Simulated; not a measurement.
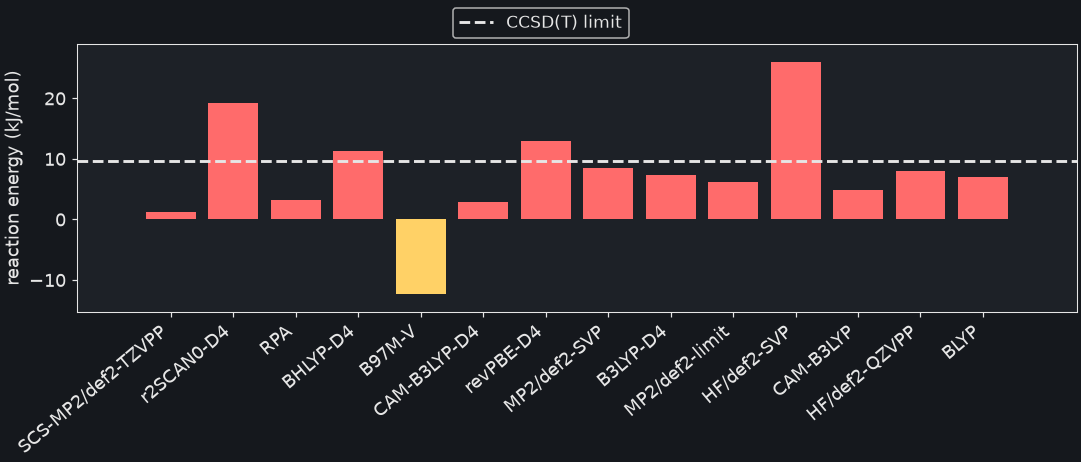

Electronic reaction energy of AlSbH₃F ([F][SbH][AlH2]) + CH₄O (CO) → CH₄FOSb (C[O][SbH][F]) + AlH₃ ([AlH3]) (SMILES in brackets) at several levels (functionals in def2-TZVPP unless a basis is named), isolated molecules at PBE0-D4 triple-zeta geometries, minima by their frequencies, no zero-point or thermal terms. The line is frozen-core CCSD(T) at the basis limit (MP2 extrapolated from triple and quadruple zeta, plus CCSD(T) less MP2 in a smaller set). RPA holds a correlation term that converges slowly with the basis, so part of the distance to the limit is basis error. No dispersion term is added to CAM-B3LYP and BLYP. The distance of SCS-MP2/def2-TZVPP, MP2/def2-SVP and HF/def2-SVP to the limit includes basis error. Core potentials past Kr.

**Which level comes closest to the line (CCSD(T) limit), and which misses most?**

Closest MP2/def2-SVP (8.4 kJ/mol), against 9.6 kJ/mol; farthest B97M-V (−12.3 kJ/mol).

**What do zero-point energy and temperature add?**

Zero-point change −10.7 kJ/mol; at 298.15 K and 1 bar the CCSD(T) limit plus thermal terms gives an enthalpy of reaction of −1.7 and a free energy of 6.7 kJ/mol (harmonic PBE0-D4 modes, ideal gas).

Caveats: outer-core shells are correlated without core-valence functions, which makes the correlated values less sure; spin-orbit coupling is left out, and with Sb it can shift these values; one conformer of each flexible molecule.
